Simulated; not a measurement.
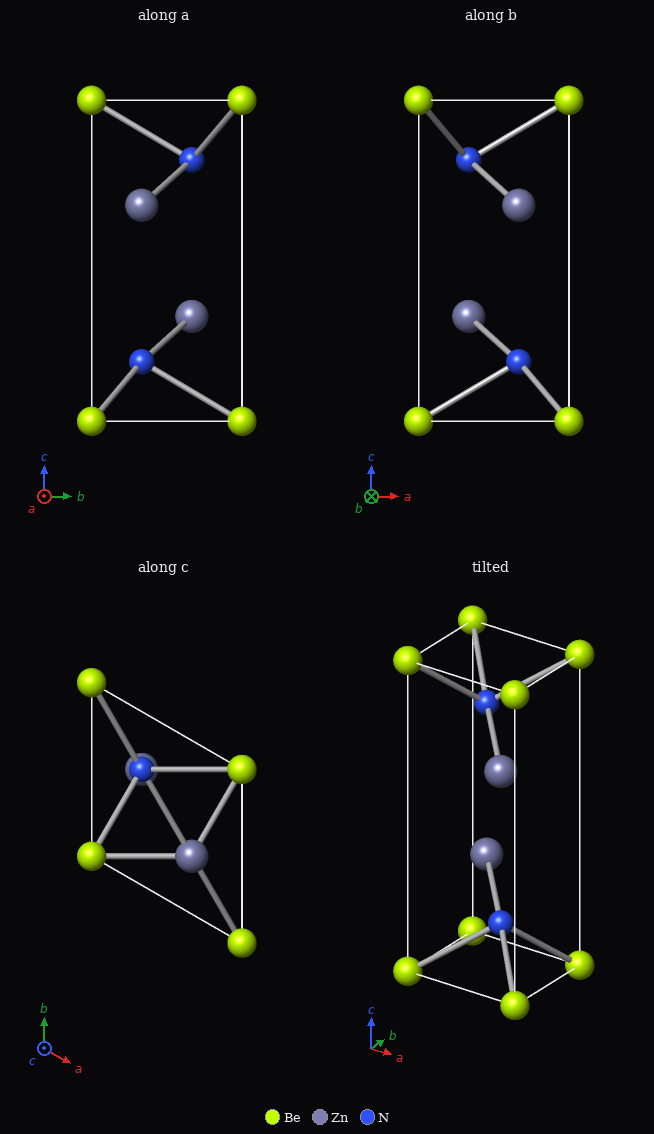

The figure gives a ball-and-stick picture of the atoms, viewed along the a axis, along the b axis, along the c axis and slightly off an axis. The box is the conventional unit cell; atoms on or close to its faces, edges and corners are drawn wherever they repeat.

Lattice parameters: a = 3.149 Å, b = 3.149 Å, c = 5.822 Å, α = 90.00°, β = 90.00°, γ = 120.00°.

### Give the structure in the form of a table of Wyckoff sites, with free fractional coordinates to two decimals.

Space group P-3m1 (No. 164).
```json
{"atom": "Be", "site": "1a", "x": "0.00", "y": "0.00", "z": "0.00"}
{"atom": "Zn", "site": "2d", "x": "0.6667", "y": "0.3333", "z": "0.67"}
{"atom": "N", "site": "2d", "x": "0.6667", "y": "0.3333", "z": "0.19"}
```

Origin of the cell: a structure type filled with these elements by a generator (whether the compound takes this form wasn't checked). A relaxation with the program, DFT PBE, scalar-relativistic, plane waves, PAW gave the geometry drawn.

The PBE cell relaxation behind this (5 atoms in its input) took 60 s of wall time on one thread (processor not recorded). The program was a development build.
